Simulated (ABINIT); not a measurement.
# Ba2C (Fm-3m): from the cell to the phonon bands, part 3 of 3

How does Ba2C (Fm-3m) vibrate, and is this structure a minimum?

ABINIT 10.8.3; DFT PBE, scalar-relativistic, plane waves, PseudoDojo stringent norm-conserving pseudopotentials.

So far. Step 5 (Relaxing the cell and atoms): The volume changes by -0.4 % in this run and stands -27.3 % from the first cell. Step 7 (Zone-centre response): The acoustic modes at Γ come out as far as 2.3 cm⁻¹ from zero, where they should vanish, a small numerical error. The relaxed cell has a = 7.037 Å (conventional setting).

The structure was built from a prototype and need not be the compound's stable phase.

In doubt: a PseudoDojo file used here is known to give poor structures and forces, so the values of those runs are not to be relied on.

## 9. Interpolated phonon bands

anaddb transforms the dynamical matrices to force constants and back along the path; points of the mesh come back as solved, but for the sum rule and, in polar crystals, the LO-TO term at Γ; the rest is interpolation.

The input, anaddb.abi:

```
ddb_filepath "all_DDB"
output_file "anaddb.abo"
outdata_prefix "anaddb"
ifcflag 1
ngqpt 2 2 2
nqshft 1
q1shft 0.0 0.0 0.0
asr 1
chneut 0
dipdip 0
dipquad 0
quadquad 0
enunit 0
eivec 0
nph1l 62
qph1l 
    0.0 0.0 0.0 1.0
    0.05 0.0 0.05 1.0
    0.1 0.0 0.1 1.0
    0.15 0.0 0.15 1.0
    0.2 0.0 0.2 1.0
    0.25 0.0 0.25 1.0
    0.3 0.0 0.3 1.0
    0.35 0.0 0.35 1.0
    0.4 0.0 0.4 1.0
    0.45 0.0 0.45 1.0
    0.5 0.0 0.5 1.0
    0.5125 0.025 0.5125 1.0
    0.525 0.05 0.525 1.0
    0.5375 0.075 0.5375 1.0
    0.55 0.1 0.55 1.0
    0.5625 0.125 0.5625 1.0
    0.575 0.15 0.575 1.0
    0.5875 0.175 0.5875 1.0
    0.6 0.2 0.6 1.0
    0.6125 0.225 0.6125 1.0
    0.625 0.25 0.625 1.0
    0.375 0.375 0.75 1.0
    0.3375 0.3375 0.675 1.0
    0.3 0.3 0.6 1.0
    0.2625 0.2625 0.525 1.0
    0.225 0.225 0.45 1.0
    0.1875 0.1875 0.375 1.0
    0.15 0.15 0.3 1.0
    0.1125 0.1125 0.225 1.0
    0.075 0.075 0.15 1.0
    0.0375 0.0375 0.075 1.0
    0.0 0.0 0.0 1.0
    0.05 0.05 0.05 1.0
    0.1 0.1 0.1 1.0
    0.15 0.15 0.15 1.0
    0.2 0.2 0.2 1.0
    0.25 0.25 0.25 1.0
    0.3 0.3 0.3 1.0
    0.35 0.35 0.35 1.0
    0.4 0.4 0.4 1.0
    0.45 0.45 0.45 1.0
    0.5 0.5 0.5 1.0
    0.5 0.475 0.525 1.0
    0.5 0.45 0.55 1.0
    0.5 0.425 0.575 1.0
    0.5 0.4 0.6 1.0
    0.5 0.375 0.625 1.0
    0.5 0.35 0.65 1.0
    0.5 0.325 0.675 1.0
    0.5 0.3 0.7 1.0
    0.5 0.275 0.725 1.0
    0.5 0.25 0.75 1.0
    0.5 0.225 0.725 1.0
    0.5 0.2 0.7 1.0
    0.5 0.175 0.675 1.0
    0.5 0.15 0.65 1.0
    0.5 0.125 0.625 1.0
    0.5 0.1 0.6 1.0
    0.5 0.075 0.575 1.0
    0.5 0.05 0.55 1.0
    0.5 0.025 0.525 1.0
    0.5 0.0 0.5 1.0
```

The input, mrgddb.in:

```
all_DDB
merged
3
dfpt_gammao_DDB
dfpt_qo_DS1_DDB
dfpt_qo_DS2_DDB
```

On the command line:

```
mrgddb < mrgddb.in > mrgddb.log
OMP_NUM_THREADS=1 anaddb anaddb.abi > anaddb.log
```

anaddb.abo, the main output file:

```text
[banners, grids, parts of the stress and lines that vanish by symmetry left out]
-outvars_anaddb: echo values of input variables ----------------------

 Flags :
[...]
Phonon wavevector (reduced coordinates) :  0.00000  0.00000  0.00000
 Phonon energies in Hartree :
[...]
Phonon frequencies in cm-1    :
-  0.000000E+00  0.000000E+00  0.000000E+00  7.217019E+01  7.217019E+01
-  7.217019E+01  1.965552E+02  1.965552E+02  1.965552E+02
[...]
Phonon wavevector (reduced coordinates) :  0.05000  0.00000  0.05000
 Phonon energies in Hartree :
[...]
Phonon frequencies in cm-1    :
-  5.154585E+00  5.154585E+00  1.961405E+01  7.123906E+01  7.278799E+01
-  7.278799E+01  1.947456E+02  1.947456E+02  1.997118E+02
[...]
Phonon wavevector (reduced coordinates) :  0.10000  0.00000  0.10000
 Phonon energies in Hartree :
[...]
Phonon frequencies in cm-1    :
-  9.807231E+00  9.807231E+00  3.827742E+01  6.840857E+01  7.448815E+01
-  7.448815E+01  1.893397E+02  1.893397E+02  2.086151E+02
[...]
Phonon wavevector (reduced coordinates) :  0.15000  0.00000  0.15000
 Phonon energies in Hartree :
[...]
Phonon frequencies in cm-1    :
-  1.352140E+01  1.352140E+01  5.527803E+01  6.356997E+01  7.687113E+01
-  7.687113E+01  1.804239E+02  1.804239E+02  2.217747E+02
[...]
Phonon wavevector (reduced coordinates) :  0.20000  0.00000  0.20000
 Phonon energies in Hartree :
[...]
Phonon frequencies in cm-1    :
-  1.599949E+01  1.599949E+01  5.653922E+01  7.020814E+01  7.942218E+01
-  7.942218E+01  1.682054E+02  1.682054E+02  2.372631E+02
  Phonon wavevector (reduced coordinates) :  0.25000  0.00000  0.25000
 Phonon energies in Hartree :
[...]
Phonon frequencies in cm-1    :
-  1.718263E+01  1.718263E+01  4.699732E+01  8.161162E+01  8.161162E+01
-  8.288159E+01  1.531176E+02  1.531176E+02  2.531921E+02
  Phonon wavevector (reduced coordinates) :  0.30000  0.00000  0.30000
 Phonon energies in Hartree :
[...]
Phonon frequencies in cm-1    :
-  1.741989E+01  1.741989E+01  3.415108E+01  8.285732E+01  8.285732E+01
-  9.322969E+01  1.360338E+02  1.360338E+02  2.679933E+02
  Phonon wavevector (reduced coordinates) :  0.35000  0.00000  0.35000
 Phonon energies in Hartree :
[...]
Phonon frequencies in cm-1    :
-  1.338339E+01  1.773496E+01  1.773496E+01  8.212647E+01  8.212647E+01
-  1.012401E+02  1.188215E+02  1.188215E+02  2.805002E+02
  Phonon wavevector (reduced coordinates) :  0.40000  0.00000  0.40000
 Phonon energies in Hartree :
[...]
Phonon frequencies in cm-1    :
- -2.521689E+01  1.978974E+01  1.978974E+01  7.697112E+01  7.697112E+01
-  1.055311E+02  1.055311E+02  1.069292E+02  2.899161E+02
  Phonon wavevector (reduced coordinates) :  0.45000  0.00000  0.45000
 Phonon energies in Hartree :
[...]
Phonon frequencies in cm-1    :
- -3.426203E+01  2.425354E+01  2.425354E+01  6.691167E+01  6.691167E+01
-  9.961427E+01  9.961427E+01  1.103255E+02  2.957428E+02
  Phonon wavevector (reduced coordinates) :  0.50000  0.00000  0.50000
 Phonon energies in Hartree :
[...]
Phonon frequencies in cm-1    :
- -3.690441E+01  2.741937E+01  2.741937E+01  6.094351E+01  6.094351E+01
-  9.828527E+01  9.828527E+01  1.114543E+02  2.977130E+02
  Phonon wavevector (reduced coordinates) :  0.51250  0.02500  0.51250
 Phonon energies in Hartree :
[...]
Phonon frequencies in cm-1    :
- -3.676890E+01  2.758560E+01  2.765631E+01  6.145954E+01  6.204119E+01
-  9.833471E+01  9.861468E+01  1.114214E+02  2.973008E+02
  Phonon wavevector (reduced coordinates) :  0.52500  0.05000  0.52500
 Phonon energies in Hartree :
[...]
Phonon frequencies in cm-1    :
- -3.636166E+01  2.807664E+01  2.835171E+01  6.296076E+01  6.506141E+01
-  9.849114E+01  9.967179E+01  1.113312E+02  2.960685E+02
  Phonon wavevector (reduced coordinates) :  0.53750  0.07500  0.53750
 Phonon energies in Hartree :
[...]
Phonon frequencies in cm-1    :
- -3.568047E+01  2.887083E+01  2.946295E+01  6.531404E+01  6.927909E+01
-  9.878106E+01  1.016549E+02  1.112225E+02  2.940289E+02
[...]
Phonon wavevector (reduced coordinates) :  0.50000  0.47500  0.52500
 Phonon energies in Hartree :
[...]
Phonon frequencies in cm-1    :
-  6.143890E+01  6.176838E+01  6.493672E+01  7.595313E+01  7.773811E+01
-  8.394748E+01  1.620716E+02  1.646749E+02  2.393912E+02
  Phonon wavevector (reduced coordinates) :  0.50000  0.45000  0.55000
 Phonon energies in Hartree :
[...]
Phonon frequencies in cm-1    :
-  5.680605E+01  5.716287E+01  6.459303E+01  7.627551E+01  8.184275E+01
-  8.600013E+01  1.589615E+02  1.692252E+02  2.370805E+02
  Phonon wavevector (reduced coordinates) :  0.50000  0.42500  0.57500
 Phonon energies in Hartree :
[...]
Phonon frequencies in cm-1    :
-  5.058889E+01  5.171471E+01  6.468597E+01  7.563668E+01  8.590532E+01
-  8.897074E+01  1.535235E+02  1.760795E+02  2.337629E+02
  Phonon wavevector (reduced coordinates) :  0.50000  0.40000  0.60000
 Phonon energies in Hartree :
[...]
Phonon frequencies in cm-1    :
-  4.379817E+01  4.558599E+01  6.488644E+01  7.435610E+01  8.946017E+01
-  9.213356E+01  1.455780E+02  1.843560E+02  2.300786E+02
  Phonon wavevector (reduced coordinates) :  0.50000  0.37500  0.62500
 Phonon energies in Hartree :
[...]
Phonon frequencies in cm-1    :
-  3.657805E+01  3.898242E+01  6.513363E+01  7.275644E+01  9.217509E+01
-  9.509077E+01  1.353072E+02  1.931194E+02  2.266202E+02
  Phonon wavevector (reduced coordinates) :  0.50000  0.35000  0.65000
 Phonon energies in Hartree :
[...]
Phonon frequencies in cm-1    :
-  2.895417E+01  3.203804E+01  6.540091E+01  7.107251E+01  9.338540E+01
-  9.765470E+01  1.237610E+02  2.015048E+02  2.237604E+02
[...]
Phonon wavevector (reduced coordinates) :  0.50000  0.02500  0.52500
 Phonon energies in Hartree :
[...]
Phonon frequencies in cm-1    :
- -3.663365E+01  2.731084E+01  2.831992E+01  6.120202E+01  6.379661E+01
-  9.837650E+01  9.899337E+01  1.113876E+02  2.968882E+02
  Phonon wavevector (reduced coordinates) :  0.50000  0.00000  0.50000
 Phonon energies in Hartree :
[...]
Phonon frequencies in cm-1    :
- -3.690441E+01  2.741937E+01  2.741937E+01  6.094351E+01  6.094351E+01
-  9.828527E+01  9.828527E+01  1.114543E+02  2.977130E+02
-
```

It took 0.53 s on 1 thread of Arm Neoverse V2, shared host.

This step gave:

* lowest frequency on the path: -36.90 cm⁻¹

Anaddb. The phonon branches at the labelled points (cm⁻¹):

```csv
point,branch 1,branch 2,branch 3,branch 4,branch 5,branch 6,branch 7,branch 8,branch 9
Γ,0,0,0,72,72,72,197,197,197
X,-37,27,27,61,61,98,98,112,298
U,-22,40,44,84,85,106,113,153,260
jump to K,-22,40,44,84,85,106,113,153,260
Γ,0,0,0,72,72,72,197,197,197
L,63,63,66,75,75,83,163,163,240
W,-10,8,67,67,72,102,108,219,219
X,-37,27,27,61,61,98,98,112,298
```

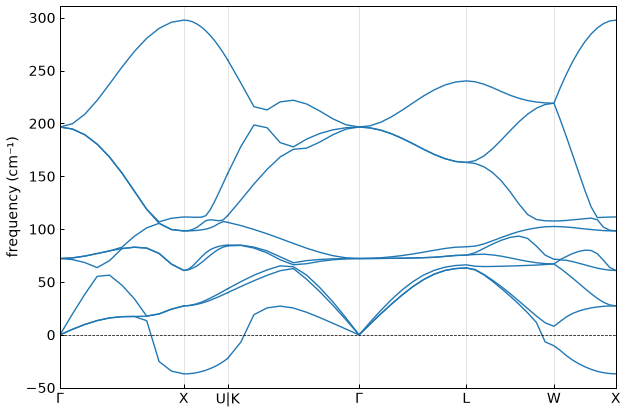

Phonon branches along the path.

The path dips to 37i cm⁻¹.

## 10. Sums over the zone

Sums over the zone need many more wavevectors than were solved, so the interpolation is sampled on a dense mesh.

The input, anaddb.abi:

```
ddb_filepath "all_DDB"
output_file "anaddb.abo"
outdata_prefix "anaddb"
ifcflag 1
ngqpt 2 2 2
nqshft 1
q1shft 0.0 0.0 0.0
asr 1
chneut 0
dipdip 0
dipquad 0
quadquad 0
prtdos 2
ng2qpt 11 11 11
dosdeltae 4.5563e-06
ntemper 11
temperinc 100.0
tempermin 0.0
```

On the command line:

```
OMP_NUM_THREADS=1 anaddb anaddb.abi > anaddb.log
```

anaddb.abo, the main output file:

```text
-outvars_anaddb: echo values of input variables ----------------------

 Flags :
     ifcflag         1
 Miscellaneous information :
         asr         1
      chneut         0
 Interatomic Force Constants Inputs :
      dipdip         0
     dipquad         0
    quadquad         0
      ifcana         0
      ifcout         0
 Description of grid 1 :
        brav         1
       ngqpt         2         2         2
      nqshft         1
      q1shft
                     0.00000000E+00  0.00000000E+00  0.00000000E+00
 Phonon DOS information :
   dosdeltae  4.55630000E-06
    dossmear  4.55633525E-06
 Description of grid 2 (Fourier interp. or BZ sampling):
      ng2qpt        11        11        11
      ngrids         4
      q2shft         0.00000000E+00  0.00000000E+00  0.00000000E+00

================================================================================

 read the DDB information and perform some checks

  ==== Info on the Cryst% object ====
 Real(R)+Recip(G) space primitive vectors, cartesian coordinates (Bohr,Bohr^-1):
 R(1)=  0.0000000  6.6490590  6.6490590  G(1)= -0.0751986  0.0751986  0.0751986
 R(2)=  6.6490590  0.0000000  6.6490590  G(2)=  0.0751986 -0.0751986  0.0751986
 R(3)=  6.6490590  6.6490590  0.0000000  G(3)=  0.0751986  0.0751986 -0.0751986
 Unit cell volume ucvol=  5.8790961E+02 bohr^3
 Angles (23,13,12)=  6.00000000E+01  6.00000000E+01  6.00000000E+01 degrees
 Time-reversal symmetry is present
 Reduced atomic positions [iatom, xred, symbol]:
    1)    0.2500000  0.2500000  0.2500000  Ba
    2)    0.7500000  0.7500000  0.7500000  Ba
    3)    0.0000000  0.0000000  0.0000000   C

 DDB file with 3 blocks has been read.

================================================================================

 Calculation of the interatomic forces

       Homogeneous q point set in the B.Z.
 Grid q points  :        8
  1)   0.00000000E+00  0.00000000E+00  0.00000000E+00
  2)   5.00000000E-01  0.00000000E+00  0.00000000E+00
  3)   0.00000000E+00  5.00000000E-01  0.00000000E+00
  4)   5.00000000E-01  5.00000000E-01  0.00000000E+00
  5)   0.00000000E+00  0.00000000E+00  5.00000000E-01
  6)   5.00000000E-01  0.00000000E+00  5.00000000E-01
  7)   0.00000000E+00  5.00000000E-01  5.00000000E-01
  8)   5.00000000E-01  5.00000000E-01  5.00000000E-01

 The interatomic forces have been obtained

================================================================================

 Calculation of phonon density of states

 Average speed of sound partial sums:     0.1039026195E-02 (at units)
-                                   =           2.2731 [km/s]

 Debye frequency from partial sums:     0.4834370890E-03 (Ha)
-                                 =     0.3180863241E+01 (THz)
-Debye temperature from partial sums:     0.1526573588E+03 (K)

 Average speed of sound:     0.2029263568E-04 (at units)
-                      =           0.0444 [km/s]

 Debye frequency from DOS:     0.9441737629E-05 (Ha)
-                        =     0.6212364926E-01 (THz)
-Debye temperature from DOS:     0.2981464934E+01 (K)

-
```

Wall time 0.64 s (1 thread).

Read from the output:

```yaml
share_of_modes_beyond_3i_cm_minus1_on_the_dense_interpolated_mesh: 0.0184
```

The phonon density of states has structure finer than the step of the table below, so its rows give means over 20 cm⁻¹, whole bins alone (the curve runs from -66.9 to 327 cm⁻¹). Peaks (cm⁻¹: height): 27.1: 0.0723, 61.1: 0.0804, 77.1: 0.140, 101.1: 0.0744, 177.1: 0.0438, 233.1: 0.0447.

Tetrahedra. The phonon density of states by wavenumber; means over each step:

```csv
wavenumber (cm⁻¹),phonon density of states (1/cm⁻¹/cell)
-40,6.7e-4
-20,0.00560
0,0.00615
20,0.0332
40,0.0547
60,0.0543
80,0.108
100,0.0400
120,0.0169
140,0.0167
160,0.0236
180,0.0326
200,0.00707
220,0.0123
240,0.0241
260,0.00839
280,0.00434
300,3.4e-4
```

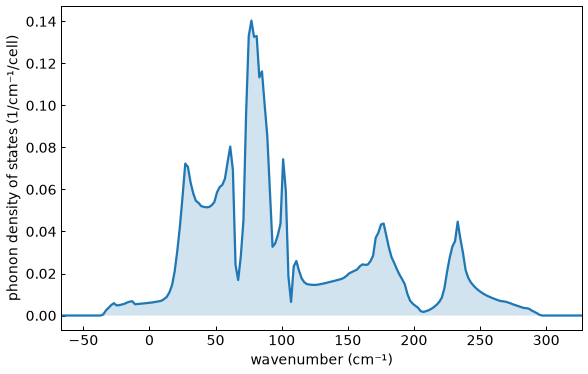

Phonon density of states, plotted against wavenumber.

## 11. Summary of results

| Item | Value |
| --- | --- |
| space group after relaxation | Fm-3m |
| volume per atom | 29.0 Å³ |
| highest optical zone-centre mode (no LO-TO term) | 196.7 cm⁻¹ |
| lowest optical zone-centre mode | 72.2 cm⁻¹ |
| q mesh | 2×2×2 |
| lowest mode on the q mesh (acoustic ones at the zone centre apart) | -36.9 cm⁻¹ |
| imaginary modes on the q mesh | yes |

**Reading.** Ba2C (Fm-3m) is unstable: a mode solved on the 2×2×2 mesh is imaginary, 37i cm⁻¹; its spectrum reaches 298 cm⁻¹. At the PBE level the optical modes of Ba2C (Fm-3m) at the zone centre run from 72 to 197 cm⁻¹. The most unstable solved mode lies at q = (0.5, 0.5, 0), on the zone boundary, so the distortion that it points to doubles the cell. These are harmonic frequencies at zero temperature: anharmonic shifts and linewidths and thermal expansion are left out. Spin-orbit coupling is left out, which can matter for the heavy elements here. In a metal the frequencies hang on the k mesh and the smearing, most of all near Kohn anomalies. The structure is a hypothetical one, built on a prototype.

[Host names and launcher messages were left out of these logs when they were recorded.]

[Logs are printed without paths, hosts, clocks, repeated set-up lines and the standing remarks that a program may print on its own settings, such as how far it seeks lower states.]

[Hosts, paths, dates, database ids (printed as entryN), source tags and the programs' standing remarks are cut or masked in the printed files.]
